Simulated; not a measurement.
# Th2N3: geometry relaxation (part 1 of 2)

The run: geometry relaxation of Th2N3 (5 atoms in the cell). Method and program: DFT PBE, scalar-relativistic, plane waves, PAW, no spin polarisation.

It belongs to a series of runs on one base structure; here: volume 16.337 Å³/atom. Figures and captions count atoms from 1; the log counts them from 0 in places.

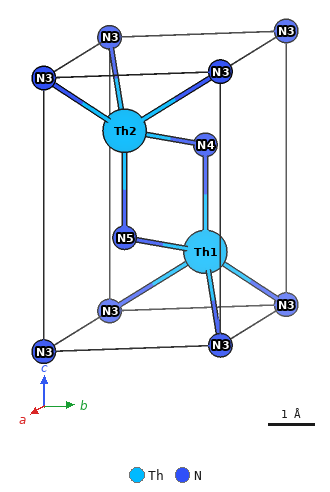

Figure 1. The input geometry (ball-and-stick view of the cell of the calculation, seen slightly off an axis; atoms are numbered from 1 in the order of the input). Near neighbours in the crystal (not all of them lie inside the picture): Th has 7 N at 2.35 to 2.73 Å; N has 6 Th at 2.73 Å; N has 4 Th at 2.35 to 2.42 Å.

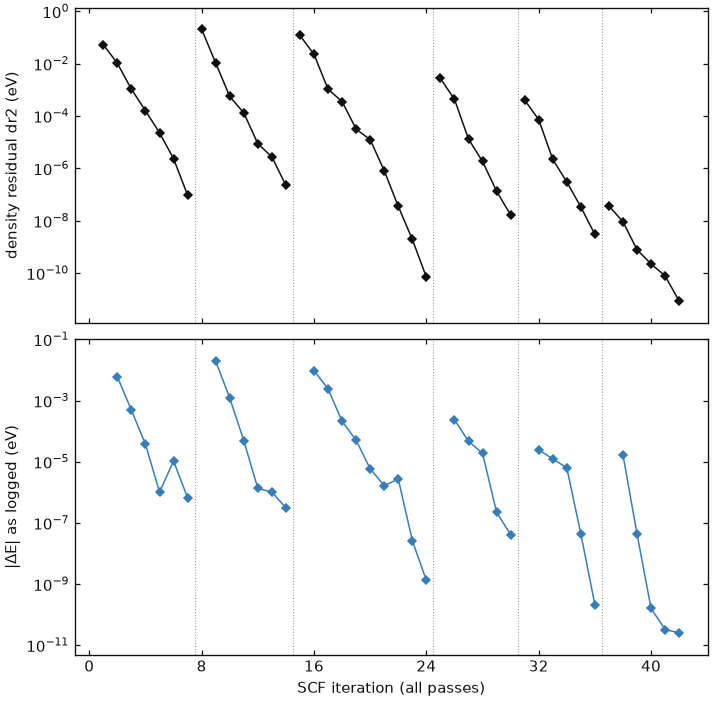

Figure 2. Convergence of the self-consistent field: density residual dr2 and size of the energy change against the SCF iteration. The dotted lines part the SCF passes of the relaxation: geometry steps, rejected trials and re-solves on a re-selected basis. The 6 passes take 6 to 10 iterations each, 42 in all.

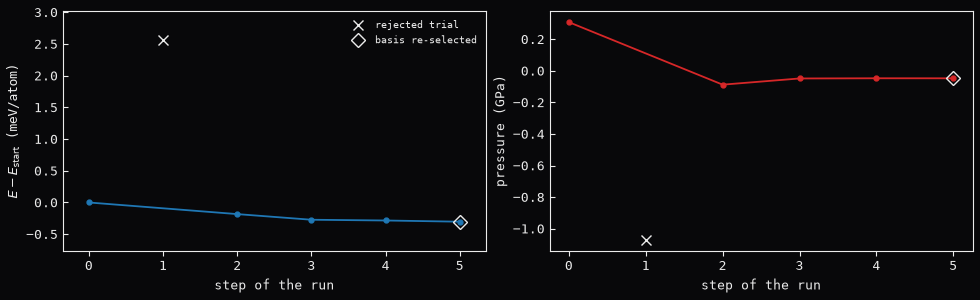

Figure 3. Progress of the relaxation, step by step (the first geometry is step 0 here and step 1 in the log). After 4 geometry steps the energy has fallen by 0.3 meV per atom. The largest force component goes from 0.16 to 0.00047 eV/Å. The pressure goes from 0.31 to −0.05 GPa. The line search rejected the trial step at point 1 (counted from 0) and went back. The largest moves relative to the cell, 0.007 Å, are those of Th1 and Th2. Largest moves by element: Th 0.007 Å, N 0.002 Å. Distances before and after: Th1–N5 2.354 → 2.358 Å. The space group stays P-3m1 (No. 164). A last SCF at the same geometry on a re-selected plane-wave basis shifts the energy by next to nothing (0.0 meV per atom). (Atoms are counted from 1 in the order of the input.)

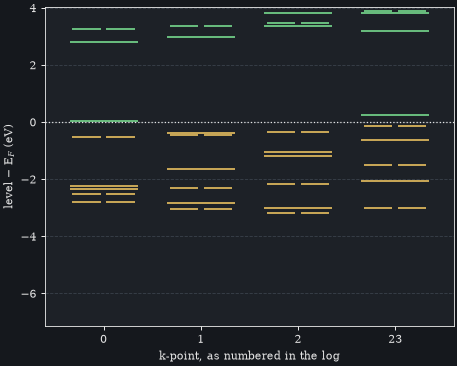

Figure 4. Kohn–Sham levels near the Fermi level (dotted) at the few k-points that the log prints; levels within 0.02 eV of each other stand side by side. The system is metallic on the full mesh.

These pictures come from the run below.

**Input file**
```yaml
crystal:
  lattice:
    - [3.9072794604, -1.0e-10, 0.0]
    - [-1.9536397301, 3.3838032724, 0.0]
    - [0.0, 0.0, 6.1783100687]
  atoms:
    - { symbol: Th, position: [0.3333333333, 0.6666666667, 0.2500621708] }
    - { symbol: Th, position: [0.6666666667, 0.3333333333, 0.7499378292] }
    - { symbol: "N", position: [0.0, 0.0, 0.0] }
    - { symbol: "N", position: [0.3333333333, 0.6666666667, 0.6411307497] }
    - { symbol: "N", position: [0.6666666667, 0.3333333333, 0.3588692503] }
basis:
  ecutwfc: 420
  ecutrho_ratio: 4
kpoints:
  mp_grid: { grid: [6, 6, 4] }
hamiltonian:
  xc: pbe
scf:
  occupations: { method: gaussian, width: 0.05 }
output:
  forces: true
  stress: true
  eigenvalues: true
relax:
  f_tol: 0.01
  max_steps: 40
  cell: { stress_tol: 0.1, fix: [volume] }
```

Command:
```bash
dft run input.yaml --threads 4 --pin off --max-ram 8192MiB --backend cpu --events-out ev --progress --plain --runs-dir out
```

**Log**
```
Engine: dft, aarch64-unknown-linux-gnu
Pseudopotentials: kind: paw
Pseudopotential: Th, paw, valence charge 12, recommended cutoff 420 eV (normal), Th.paw
Pseudopotential: N, paw, valence charge 5, recommended cutoff 420 eV (normal), N.paw
Functional definition: PBE
  parameter kappa = 0.804
  parameter beta = 0.06672455060314922
  exchange = pbe_x(kappa = kappa, mu = beta*pi^2/3)
  correlation = pbe_c(beta = beta)
Crystal: 5 atoms, lattice volume = 81.686 Å³
Basis set: ecut = 420 eV, 1617 PW (Γ), exchange–correlation on 54×54×90 points (8 copies of the dense FFT grid, shifted against one another)
Bands: 25, of which v1, the nominal top of the filled ones, is band 20 counted from 1 (19 counted from 0)
Symmetry: 12 space group operations
Space group: P-3m1 (ITA 164), of the structure as read, at distance tolerance 4.3e-5 Å
k-points: 24 of 144
Non-local potential: Th, projectors of the file, l = 0: 3, l = 1: 2, l = 2: 2, l = 3: 3
Non-local potential: N, projectors of the file, l = 0: 2, l = 1: 2, l = 2: 1
PAW form: soft (Blöchl's): semilocal exchange-correlation on the pseudo side does not see the compensation charge
PAW one-centre angular grid: Th, 590 points (default); XC on 64 Gauss nodes
PAW one-centre angular grid: N, 110 points (default); XC on 64 Gauss nodes
Initial density: superposition of atomic densities (neutral atoms: chi_scale 0, normalization atom), corrected by the library's trained network
Initial wavefunctions: pseudopotential atomic-orbital guess
Functional: x = pbe(κ = 0.804, μ = 0.2195149727645171), c = pbe(β = 0.06672455060314922)
SCF iter   1: F=—  HF=-27626.013829 eV  |F-HF|=—  |Δ(HF+E_count)|=         —  Δρ=9.04e-3  dr2=5.38e-2  ethr=1.77e-3  ⟨swp⟩=5.1  Hψ=2753  notcnv=0
preconditioner: auto → Kerker (q_TF=auto, 2.412 Å⁻¹)  [metal: Δε(μ)=0.032 eV  Ē_g=11.546 eV  σ=0.050 eV  W_gap=0.34  n_scr=22 (ndim 8)  ℏωp=24.3 eV  f_vac=0.002  D(μ)=6.12/eV (n_scr^D=66)]
SCF iter   2: F=—  HF=-27626.007786 eV  |F-HF|=—  |Δ(HF+E_count)|=   6.04e-3  Δρ=4.22e-3  dr2=1.03e-2  ethr=1.38e-4  ⟨swp⟩=3.0  Hψ=1119  notcnv=0  defer=26
SCF iter   3: F=—  HF=-27626.007302 eV  |F-HF|=—  |Δ(HF+E_count)|=   4.84e-4  Δρ=9.82e-4  dr2=1.06e-3  ethr=2.64e-5  ⟨swp⟩=3.0  Hψ=1004  notcnv=0  defer=26
SCF iter   4: F=—  HF=-27626.007264 eV  |F-HF|=—  |Δ(HF+E_count)|=   3.74e-5  Δρ=3.61e-4  dr2=1.60e-4  ethr=2.72e-6  ⟨swp⟩=2.0  Hψ=779  notcnv=0  defer=26
SCF iter   5: F=—  HF=-27626.007265 eV  |F-HF|=—  |Δ(HF+E_count)|=   1.02e-6  Δρ=9.40e-5  dr2=2.28e-5  ethr=4.10e-7  ⟨swp⟩=2.5  Hψ=962  notcnv=0  defer=26
SCF iter   6: F=—  HF=-27626.007276 eV  |F-HF|=—  |Δ(HF+E_count)|=   1.06e-5  Δρ=3.64e-5  dr2=2.36e-6  ethr=5.85e-8  ⟨swp⟩=2.8  Hψ=1037  notcnv=0  defer=26
SCF iter   7: F=-27626.007277 eV  HF=-27626.007277 eV  |F-HF|=3.49e-8  |Δ(HF+E_count)|=   6.64e-7  Δρ=8.67e-6  dr2=9.47e-8  ethr=2.56e-10  ⟨swp⟩=10.1  Hψ=3409  notcnv=0
SCF 1 converged in 7 iterations: F = -27626.007277 eV  dr2 = 9.47e-8
  greatest PAW one-centre occupation: 0.979 electrons in one spin orbital (limit 2), on the Th atom at site 1 (counted from 0), in its partial waves of l = 0
relax step   1: F+E_penalty+E_count = -27626.00727674 eV  Δ(F+E_penalty+E_count) = +0.000e0 eV  max|allowed force component| = 1.561e-1 eV/Å  Δτ_max = 0.0000 Å  P = +0.308 GPa  Ω = 81.686 Å³  fix = [volume]  reactions: volume +0.308 GPa  (7 SCF iters, dr2 threshold 1.00e-7 eV, accepted)
Initial density: handed on by an earlier stage of this run
Initial wavefunctions: those handed on with the density
iter 1 solved again at ethr=5.23e-4 eV; its pass at ethr=3.10e-3 eV (dr2=2.04e-1 eV) is discarded
SCF iter   1: F=—  HF=-27626.015493 eV  |F-HF|=—  |Δ(HF+E_count)|=         —  Δρ=1.06e-2  dr2=2.06e-1  ethr=5.23e-4  ⟨swp⟩=1.1  Hψ=4307  notcnv=0
preconditioner: auto → Resta (q_TF=auto, 2.412 Å⁻¹)  ε∞=5.4  [insulator: Δε(μ)=0.061 eV  Ē_g=11.524 eV  σ=0.050 eV  W_gap=0.61  n_scr=22 (ndim 8)  ℏωp=24.3 eV  f_vac=0.000  D(μ)=3.57/eV (n_scr^D=34)  ε∞_Penn≈5.4]
SCF iter   2: F=—  HF=-27625.995745 eV  |F-HF|=—  |Δ(HF+E_count)|=   1.97e-2  Δρ=2.21e-3  dr2=1.06e-2  ethr=5.23e-4  ⟨swp⟩=1.6  Hψ=629  notcnv=0
preconditioner: auto → Kerker (q_TF=auto, 2.412 Å⁻¹)  [metal: Δε(μ)=0.009 eV  Ē_g=11.534 eV  σ=0.050 eV  W_gap=0.10  n_scr=22 (ndim 8)  ℏωp=24.3 eV  f_vac=0.000  D(μ)=6.50/eV (n_scr^D=72)]
SCF iter   3: F=—  HF=-27625.994538 eV  |F-HF|=—  |Δ(HF+E_count)|=   1.21e-3  Δρ=8.72e-4  dr2=5.59e-4  ethr=2.72e-5  ⟨swp⟩=1.6  Hψ=626  notcnv=0
SCF iter   4: F=—  HF=-27625.994489 eV  |F-HF|=—  |Δ(HF+E_count)|=   4.95e-5  Δρ=3.76e-4  dr2=1.32e-4  ethr=1.43e-6  ⟨swp⟩=2.0  Hψ=914  notcnv=0
SCF iter   5: F=—  HF=-27625.994487 eV  |F-HF|=—  |Δ(HF+E_count)|=   1.34e-6  Δρ=1.01e-4  dr2=8.78e-6  ethr=3.39e-7  ⟨swp⟩=2.0  Hψ=806  notcnv=0
SCF iter   6: F=—  HF=-27625.994488 eV  |F-HF|=—  |Δ(HF+E_count)|=   1.02e-6  Δρ=5.31e-5  dr2=2.76e-6  ethr=2.25e-8  ⟨swp⟩=2.2  Hψ=952  notcnv=0
SCF iter   7: F=-27625.994488 eV  HF=-27625.994488 eV  |F-HF|=1.50e-7  |Δ(HF+E_count)|=   3.12e-7  Δρ=1.42e-5  dr2=2.23e-7  ethr=1.28e-9  ⟨swp⟩=6.5  Hψ=2891  notcnv=0
SCF 2 converged in 7 iterations: F = -27625.994488 eV  dr2 = 2.23e-7
relax step   2: F+E_penalty+E_count = -27625.99448772 eV  Δ(F+E_penalty+E_count) = +1.279e-2 eV  max|allowed force component| = 5.616e-1 eV/Å  Δτ_max = 0.0307 Å  P = -1.071 GPa  Ω = 81.686 Å³  fix = [volume]  (7 SCF iters, dr2 threshold 5.00e-7 eV, rejected (line search))
iter 1 solved again at ethr=3.09e-4 eV; its pass at ethr=3.10e-3 eV (dr2=1.21e-1 eV) is discarded
SCF iter   1: F=—  HF=-27626.020465 eV  |F-HF|=—  |Δ(HF+E_count)|=         —  Δρ=7.79e-3  dr2=1.20e-1  ethr=3.09e-4  ⟨swp⟩=1.0  Hψ=4055  notcnv=0
preconditioner: auto → Kerker (q_TF=auto, 2.412 Å⁻¹)  [metal: Δε(μ)=0.010 eV  Ē_g=11.583 eV  σ=0.050 eV  W_gap=0.11  n_scr=22 (ndim 8)  ℏωp=24.3 eV  f_vac=0.000  D(μ)=6.08/eV (n_scr^D=66)]
SCF iter   2: F=—  HF=-27626.010858 eV  |F-HF|=—  |Δ(HF+E_count)|=   9.61e-3  Δρ=2.78e-3  dr2=2.27e-2  ethr=3.07e-4  ⟨swp⟩=1.2  Hψ=605  notcnv=0
SCF iter   3: F=—  HF=-27626.008447 eV  |F-HF|=—  |Δ(HF+E_count)|=   2.41e-3  Δρ=7.99e-4  dr2=1.06e-3  ethr=5.82e-5  ⟨swp⟩=1.2  Hψ=606  notcnv=0
SCF iter   4: F=—  HF=-27626.008236 eV  |F-HF|=—  |Δ(HF+E_count)|=   2.11e-4  Δρ=5.45e-4  dr2=3.57e-4  ethr=2.71e-6  ⟨swp⟩=2.0  Hψ=936  notcnv=0
SCF iter   5: F=—  HF=-27626.008186 eV  |F-HF|=—  |Δ(HF+E_count)|=   5.03e-5  Δρ=1.59e-4  dr2=3.17e-5  ethr=9.16e-7  ⟨swp⟩=2.2  Hψ=792  notcnv=0
SCF iter   6: F=—  HF=-27626.008192 eV  |F-HF|=—  |Δ(HF+E_count)|=   5.89e-6  Δρ=1.14e-4  dr2=1.25e-5  ethr=8.13e-8  ⟨swp⟩=2.4  Hψ=887  notcnv=0
SCF iter   7: F=—  HF=-27626.008190 eV  |F-HF|=—  |Δ(HF+E_count)|=   1.64e-6  Δρ=2.75e-5  dr2=8.16e-7  ethr=3.21e-8  ⟨swp⟩=1.0  Hψ=601  notcnv=0
SCF iter   8: F=—  HF=-27626.008193 eV  |F-HF|=—  |Δ(HF+E_count)|=   2.75e-6  Δρ=4.74e-6  dr2=3.53e-8  ethr=2.09e-9  ⟨swp⟩=2.1  Hψ=759  notcnv=0
SCF iter   9: F=—  HF=-27626.008193 eV  |F-HF|=—  |Δ(HF+E_count)|=   2.64e-8  Δρ=1.12e-6  dr2=1.94e-9  ethr=9.04e-11  ⟨swp⟩=2.5  Hψ=966  notcnv=0
SCF iter  10: F=-27626.008193 eV  HF=-27626.008193 eV  |F-HF|=2.18e-11  |Δ(HF+E_count)|=   1.32e-9  Δρ=2.63e-7  dr2=6.97e-11  ethr=1.00e-12  ⟨swp⟩=5.6  Hψ=3069  notcnv=0
SCF 3 converged in 10 iterations: F = -27626.008193 eV  dr2 = 6.97e-11
relax step   3: F+E_penalty+E_count = -27626.00819309 eV  Δ(F+E_penalty+E_count) = -9.163e-4 eV  max|allowed force component| = 6.840e-2 eV/Å  Δτ_max = 0.0070 Å  P = -0.088 GPa  Ω = 81.686 Å³  energy of the carried Pulay correction = -2.981e-17 eV  fix = [volume]  reactions: volume -0.088 GPa  (10 SCF iters, accepted)
iter 1 solved again at ethr=7.10e-6 eV; its pass at ethr=3.10e-3 eV (dr2=2.77e-3 eV) is discarded
SCF iter   1: F=—  HF=-27626.008903 eV  |F-HF|=—  |Δ(HF+E_count)|=         —  Δρ=1.37e-3  dr2=2.72e-3  ethr=7.10e-6  ⟨swp⟩=1.2  Hψ=3611  notcnv=0
preconditioner: auto → Kerker (q_TF=auto, 2.412 Å⁻¹)  [metal: Δε(μ)=0.023 eV  Ē_g=11.565 eV  σ=0.050 eV  W_gap=0.26  n_scr=22 (ndim 8)  ℏωp=24.3 eV  f_vac=0.000  D(μ)=6.43/eV (n_scr^D=72)]
SCF iter   2: F=—  HF=-27626.008666 eV  |F-HF|=—  |Δ(HF+E_count)|=   2.37e-4  Δρ=5.01e-4  dr2=4.38e-4  ethr=6.98e-6  ⟨swp⟩=1.0  Hψ=600  notcnv=0
SCF iter   3: F=—  HF=-27626.008619 eV  |F-HF|=—  |Δ(HF+E_count)|=   4.68e-5  Δρ=1.32e-4  dr2=1.32e-5  ethr=1.12e-6  ⟨swp⟩=1.5  Hψ=613  notcnv=0
SCF iter   4: F=—  HF=-27626.008638 eV  |F-HF|=—  |Δ(HF+E_count)|=   1.89e-5  Δρ=4.49e-5  dr2=1.84e-6  ethr=3.38e-8  ⟨swp⟩=2.2  Hψ=898  notcnv=0
iter 5 did not close the SCF: its close was put off for the readings that it lacked (scf_convergence_deferred on its scf_iter line)
SCF iter   5: F=-27626.008638 eV  HF=-27626.008638 eV  |F-HF|=4.09e-9  |Δ(HF+E_count)|=   2.22e-7  Δρ=1.44e-5  dr2=1.35e-7  ethr=4.71e-9  ⟨swp⟩=2.0  Hψ=877  notcnv=0
SCF iter   6: F=-27626.008638 eV  HF=-27626.008638 eV  |F-HF|=6.32e-9  |Δ(HF+E_count)|=   4.17e-8  Δρ=3.65e-6  dr2=1.66e-8  ethr=3.45e-10  ⟨swp⟩=4.5  Hψ=2518  notcnv=0
SCF 4 converged in 6 iterations: F = -27626.008638 eV  dr2 = 1.66e-8
```

Time and hardware: the PBE fixed-volume relaxation behind this (5 atoms in its input) took 6.2 s on 4 threads of Arm Neoverse V2, with a peak memory of 0.42 GiB. The host was shared with other jobs. The program was a development build.
